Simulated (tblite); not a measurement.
# C5H13NO2Si2: the cost of one run

Computed with tblite 0.8.0 and PySCF 2.14.0, with density-fitted response routines of our own, on a single molecule in the gas phase. Atoms count from 0, in the outputs and in this text.

## Step 1: The molecule as given

23 atoms, charge 0, multiplicity 1; geometry from: force field or distance geometry start.

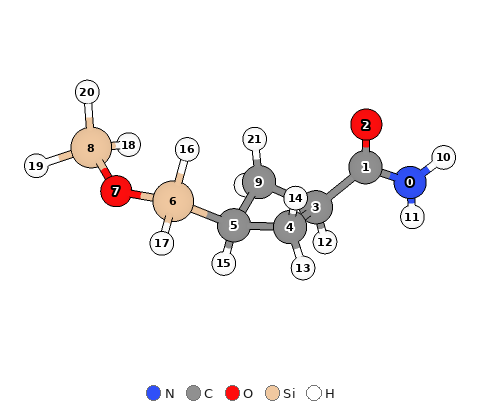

The starting geometry (nitrogen blue, carbon grey, oxygen red, silicon light orange, hydrogen white), atoms numbered; sticks join atoms by distance.

## Step 2: Optimising the geometry with GFN2-xTB

The job: settings as JSON, then the geometry in Å.

```
{"job": {"kind": "relax", "xc": "GFN2-xTB", "basis": "xTB"}, "charge": 0, "multiplicity": 1}
N     -3.948600    -0.572800     0.725400
C     -2.876600     0.170600     0.327300
O     -2.963900     1.386700     0.272800
C     -1.598300    -0.658000     0.008700
C     -0.902200    -0.403800    -1.340400
C      0.443200    -0.626000    -0.630800
Si     1.897600     0.492400    -1.197900
O      3.244800     0.356700    -0.230200
Si     3.744700     0.786000     1.280300
C     -0.270300    -0.208500     0.681300
H     -4.811200    -0.070000     0.942700
H     -3.951100    -1.579500     0.805900
H     -1.766000    -1.741600     0.182600
H     -1.132600    -1.126900    -2.136600
H     -1.074700     0.615900    -1.740700
H      0.751700    -1.678100    -0.610900
H      1.473400     1.912200    -1.213900
H      2.277300     0.112000    -2.577800
H      2.807800     0.223700     2.290200
H      5.107700     0.259700     1.528000
H      3.750300     2.273300     1.401200
H     -0.238200     0.865500     0.917700
H      0.030400    -0.762300     1.582200
```

Command:

```console
$ OMP_NUM_THREADS=1 python probes_run.py task.json out
```

The driver reads the jobs from task.json and runs them one after another.

Q: Estimate the wall time and peak memory of this first job on 1 thread of Arm Neoverse N1, shared host.

About 5.9 s, with a peak of 0.18 GiB.
